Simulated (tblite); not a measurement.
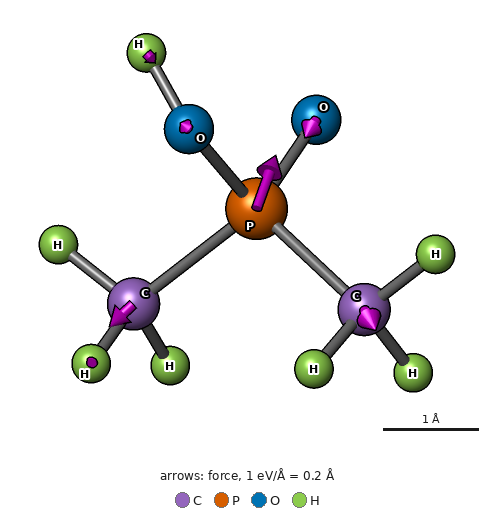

Starting geometry of C2H7O2P with the computed forces as purple arrows. A ball-and-stick model, seen at a tilt.

These are results of tblite, GFN2-xTB geometry optimisation, gas phase, not measurements. 

### What follows when this structure is relaxed?

It isn't relaxed: the largest force vector, on the P atom, is 3.57 eV/Å. The final displacements have little in common with the starting forces (cosine between the two patterns 0.18). The atom that moves furthest after the best rigid fit is an H atom (0.46 Å). Largest moves by element: H 0.46 Å, O 0.15 Å, C 0.10 Å, P 0.07 Å. Among the contacts that change: C–P 1.768 → 1.829 Å, O–P 1.499 → 1.468 Å, C–H 1.101 → 1.085 Å, H–O 0.974 → 0.959 Å. Among the angles between lasting bonds that change: P–O–H 113.0° → 107.0°, P–C–H 110.7° → 108.1°, H–C–H 107.4° → 110.0°. Among other motions, groups turn about O–P by about 40°. After 47 geometry steps the energy has fallen by 4.44 kcal/mol.
